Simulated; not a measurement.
ZnSe: single-point calculation

The run: single-point calculation of ZnSe (F-43m, 4 atoms in the cell). Method and program: DFT, PBE, plane waves, PAW.

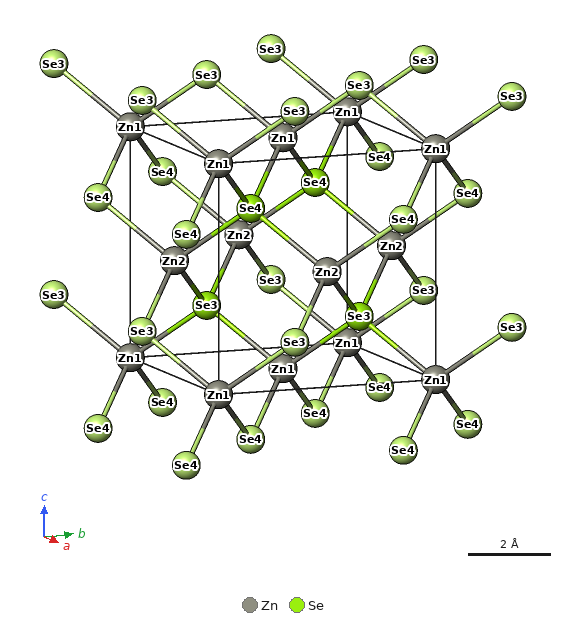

Fig. 1: The structure (ball-and-stick view of the cell 2 times as large as that of the calculation, set on its symmetry axes, seen slightly off an axis; neighbours outside the cell are drawn fainter; atoms are numbered from 1 in the order of the input). Near neighbours in the crystal (not all of them lie inside the picture): Zn has 4 Se at 2.48 Å; Se has 4 Zn at 2.48 Å.

**Input**
```yaml
crystal:
  lattice:
    - [-2.8663503068, 2.8663503068, 0.0]
    - [0.0, 0.0, 5.7327006135]
    - [2.8663503068, 2.8663503068, 0.0]
  atoms:
    - { symbol: zn, position: [0.0, 0.0, 0.0] }
    - { symbol: Zn, position: [0.5, 0.5, 0.5] }
    - { symbol: Se, position: [0.0, 0.25, 0.5] }
    - { symbol: Se, position: [0.5, 0.75, 0.0] }
kpoints:
  mp_grid: { grid: [6, 5, 6] }
scf:
  occupations: { method: fermi_dirac, width: 0.02 }
  max_iter: 100
hamiltonian:
  xc: pbe
  pseudopotentials: { kind: paw }
output:
  forces: true
  stress: true
  eigenvalues: true
```

Machine: 1 thread of Intel Xeon (Sapphire Rapids), 64 GiB of memory available, shared host.

Launch command:
```bash
dft run input.yaml --threads 1 --pin off --max-ram 3584MiB --backend cpu --events-out ev --progress --plain --runs-dir out
```

**Log**
```
Error: YAML parse error: error: line 7 column 17: `zn` is not an element symbol (H … Og, case-exact)
 --> <input>:7:17
  |
5 |     - [2.8663503068, 2.8663503068, 0.0]
6 |   atoms:
7 |     - { symbol: zn, position: [0.0, 0.0, 0.0] }
  |                 ^ `zn` is not an element symbol (H … Og, case-exact)
8 |     - { symbol: Zn, position: [0.5, 0.5, 0.5] }
9 |     - { symbol: Se, position: [0.0, 0.25, 0.5] }
  |
```

**What the run reported**

```tsv
quantity	value
outcome	refused by the program
space group (tolerance 0.01 Å)	F-43m (216)
```

**What went wrong**

A setting was made wrong on purpose: an unknown element (`crystal.atoms[0].symbol`). The program refused the input: “YAML parse error: error: line 7 column 17: `zn` is not an element symbol (H … Og, case-exact) --> <input>:7:17 | 5 | - [2.8663503068, 2.8663503068, 0.0] 6 | atoms: 7 | - { symbol: zn, position: [0.0, 0.0, 0.0] } | ^ `zn` is not an element symbol (H … Og, case-exact) 8 | - { symbol: Zn, position: [0.5, 0.5, 0.5] } 9 | …”

Time and hardware: the run behind this (4 atoms in its input) lasted 0.03 s of wall time on one thread of Intel Xeon Platinum 8488C (Sapphire Rapids). The machine was shared, so the time is rough. The program was a development build.
